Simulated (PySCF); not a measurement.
**Excited-state calculation of C19H18O3S2**

System: C19H18O3S2.
Method: TDA wB97X-D/def2-SVP, vertical, gas phase, core orbitals frozen in the response, virtual orbitals cut by energy (PySCF 2.14.0).

The geometry comes from this level: GFN2-xTB.

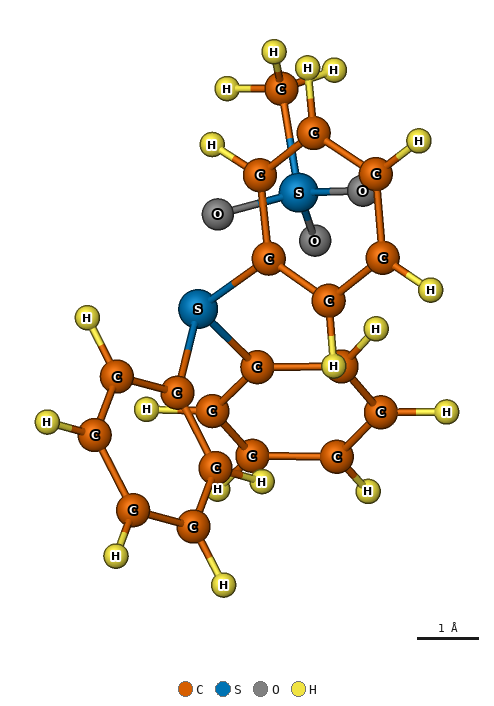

The input geometry (ball-and-stick view, seen at an oblique angle). Bond lengths as drawn: C–C 1.38 to 1.39 Å, C–H 1.08 Å, C–S 1.79 to 1.85 Å and O–S 1.44 to 1.51 Å.

### Summary

```tsv
quantity	value
outcome	converged
total energy	−1755.467829 hartree
HOMO	−8.36 eV
LUMO	0.53 eV
dipole moment	5.70 D
mean polarisability	233.86 a.u.
vertical ionisation energy	8.41 eV
lowest singlet excitation	5.32 eV
hardware	2 CPU threads, shared host
wall time	5.8 min (CPU time 11 min)
peak memory	1.6 GiB
```

### The input
```
{"job": {"kind": "uv", "basis": "def2-SVP", "grid": 1, "kgrid": 0, "vcut": 1.5, "nstates": 6, "ntriplets": 2, "tda": true, "delta": ["ip_vertical"], "pop": true, "xc": "wB97X-D"}, "charge": 0, "multiplicity": 1}
C      3.391890     2.844455    -3.237897
S      2.827137     2.001723    -1.738613
O      3.990908     1.715336    -0.937556
O      1.833069     2.852264    -1.117351
O      2.203279     0.747110    -2.297764
C      3.844314    -0.223154     2.050280
C      3.817721    -1.293715     1.172218
C      2.860853    -1.343520     0.175294
C      1.942706    -0.311894     0.060680
S      0.794650    -0.468694    -1.308458
C     -0.411074    -1.585524    -0.466033
C     -1.333409    -2.190216    -1.307351
C     -2.273664    -3.069279    -0.799940
C     -2.293954    -3.347597     0.557281
C     -1.372429    -2.747385     1.398176
C     -0.427805    -1.869761     0.889444
C     -0.295977     0.958395    -1.246192
C     -0.997008     1.297417    -0.102581
C     -1.788981     2.433740    -0.109786
C     -1.895551     3.203862    -1.254227
C     -1.228854     2.826190    -2.407450
C     -0.425894     1.701009    -2.406000
C      1.972496     0.773063     0.914160
C      2.925429     0.802394     1.919796
H      4.006552     2.146584    -3.787482
H      2.516011     3.132879    -3.800564
H      3.959532     3.709066    -2.925715
H      4.593691    -0.180768     2.826213
H      4.548303    -2.084553     1.253500
H      2.829526    -2.167641    -0.521810
H     -1.303526    -1.965069    -2.363344
H     -2.986223    -3.538444    -1.461634
H     -3.024573    -4.033827     0.958824
H     -1.384054    -2.960639     2.456806
H      0.296180    -1.415556     1.550285
H     -0.931184     0.693012     0.788954
H     -2.316367     2.719758     0.787990
H     -2.497303     4.100148    -1.245835
H     -1.322024     3.417343    -3.305598
H      0.127548     1.402433    -3.280561
H      1.303922     1.606472     0.778294
H      2.956461     1.647299     2.589729
```

The first line tells a small driver script what to run in PySCF; the rest is the geometry in Å.

Launch command:
```bash
OMP_NUM_THREADS=2 python <driver script> task.json out
```

### Output
```
start: PBE on a coarse grid of 35984 points
cycle   1  E = -1753.4371278311  dE =  4.504e+00  |g| = 1.615e+00  |ddm| = 9.195e+00
cycle   2  E = -1747.3670125369  dE =  6.070e+00  |g| = 4.574e+00  |ddm| = 1.052e+01
cycle   3  E = -1753.4578655023  dE = -6.091e+00  |g| = 1.411e+00  |ddm| = 1.012e+01
cycle   4  E = -1753.9479435083  dE = -4.901e-01  |g| = 4.236e-01  |ddm| = 2.361e+00
cycle   5  E = -1753.9356918221  dE =  1.225e-02  |g| = 4.841e-01  |ddm| = 1.198e+00
cycle   6  E = -1753.9939848968  dE = -5.829e-02  |g| = 8.775e-02  |ddm| = 6.638e-01
cycle   7  E = -1753.9953552775  dE = -1.370e-03  |g| = 4.961e-02  |ddm| = 1.803e-01
cycle   8  E = -1753.9959983790  dE = -6.431e-04  |g| = 1.356e-02  |ddm| = 7.486e-02
cycle   9  E = -1753.9960458392  dE = -4.746e-05  |g| = 4.912e-03  |ddm| = 2.311e-02
final grid: 154565 points
cycle  10  E = -1755.4656739660  dE = -1.709e-02  |g| = 9.475e-02  |ddm| = 1.484e+00
cycle  11  E = -1755.4658033413  dE = -1.294e-04  |g| = 1.018e-01  |ddm| = 2.608e-01
cycle  12  E = -1755.4677837254  dE = -1.980e-03  |g| = 1.247e-02  |ddm| = 1.117e-01
cycle  13  E = -1755.4678198688  dE = -3.614e-05  |g| = 6.251e-03  |ddm| = 3.122e-02
cycle  14  E = -1755.4678275772  dE = -7.708e-06  |g| = 2.077e-03  |ddm| = 1.114e-02
cycle  15  E = -1755.4678287590  dE = -1.182e-06  |g| = 4.502e-04  |ddm| = 3.346e-03
cycle  16  E = -1755.4678281125  dE =  6.465e-07  |g| = 2.032e-04  |ddm| = 1.231e-03
cycle  17  E = -1755.4678286324  dE = -5.199e-07  |g| = 9.132e-05  |ddm| = 6.880e-04
converged SCF energy = -1755.4678286324
Vertical ionisation energy (delta-SCF) = 8.4145 eV   <S^2> = 0.760

Static polarisability (au): isotropic 233.863, principal 194.291 245.659 261.639

Singlet excitations
state   eV       nm        f      main configurations
  1   5.3187    233.1   0.01537   H->L 0.47
  2   5.4453    227.7   0.00922   H->L 0.23, H-4->L 0.16, H-2->L+2 0.08
  3   5.4908    225.8   0.00403   H-3->L+3 0.13, H-1->L+2 0.12, H-1->L+3 0.10
  4   5.5241    224.4   0.01422   H-8->L 0.16, H-8->L+1 0.13
  5   5.7437    215.9   0.08411   H-1->L 0.49, H-2->L 0.13
  6   5.7807    214.5   0.01423   H->L+3 0.45, H->L+2 0.25, H->L+1 0.15

Triplet excitations (Tamm-Dancoff, eV): 4.0190 4.1062
```

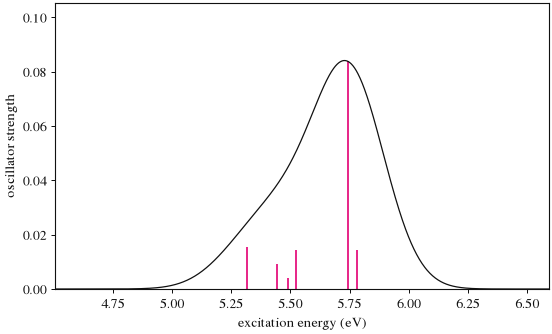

Computed excitations as sticks (degenerate states added up, dark ones marked on the axis), with a Gaussian envelope of 0.35 eV full width at half maximum, scaled to the tallest. Of the 6 states the lowest lies at 5.32 eV (f = 0.015); the strongest line is at 5.74 eV, or 216 nm (f = 0.084).

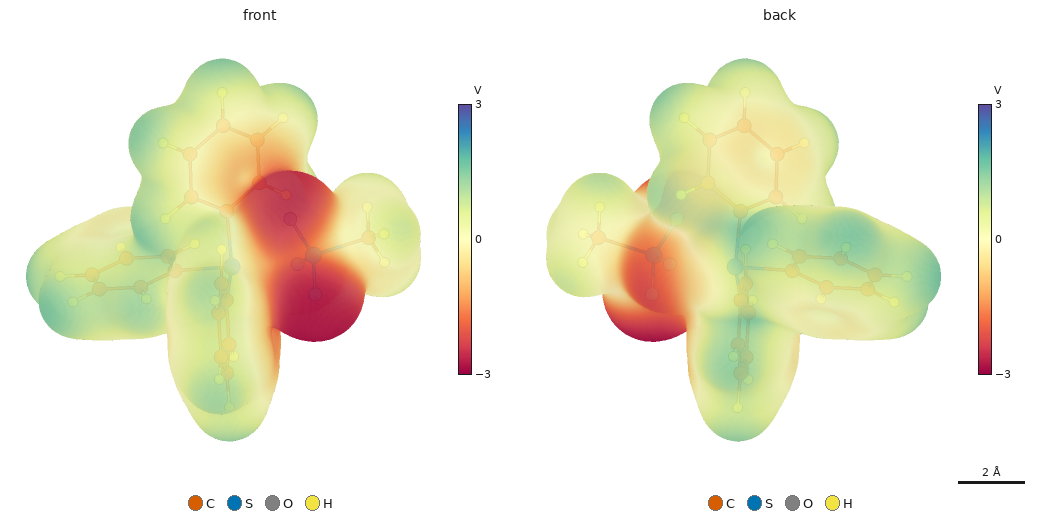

The electrostatic potential painted on the density surface at 0.004 e/bohr³, seen at a tilt and from behind; the colour scale runs from red (negative) to blue (positive). A positive charge is drawn to the negative regions and a negative charge to the positive ones.

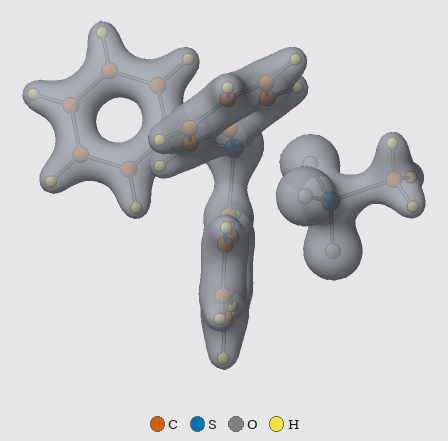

Isosurface of the electron density at 0.8 e/Å³ (grey), seen at a tilt. At this value the surface falls into two separate pieces. It is pinched off along the S···O (2.11 Å) contacts. On the grid the lowest density along these lines, outside the cores, is 0.49 e/Å³ (S···O, 2.11 Å), 2.1 e/Å³ (C–C, 1.38 Å), 2 e/Å³ (S–O, 1.44 Å) and 1.3 e/Å³ (C–S, 1.79 Å).

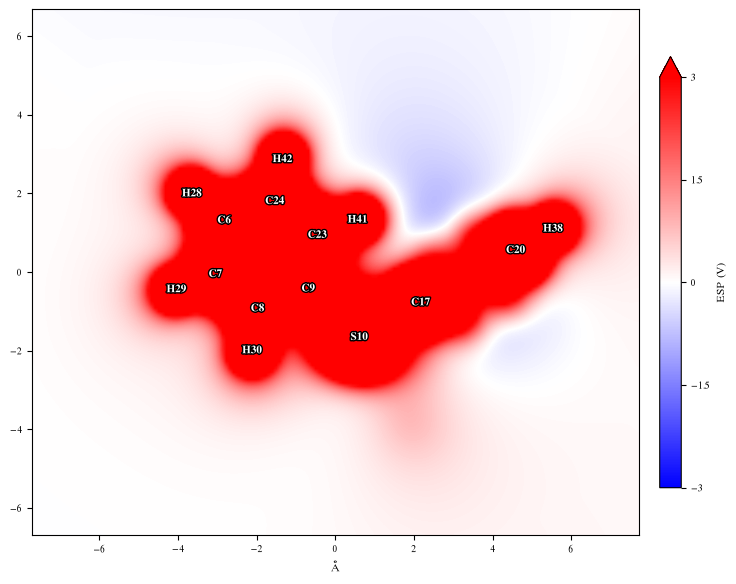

Electrostatic potential on the plane of atoms C23, C24 and H42. The section cuts through C, S and H sites.

Hardware used: 2 threads of Arm Neoverse N1. The machine was shared with other jobs.
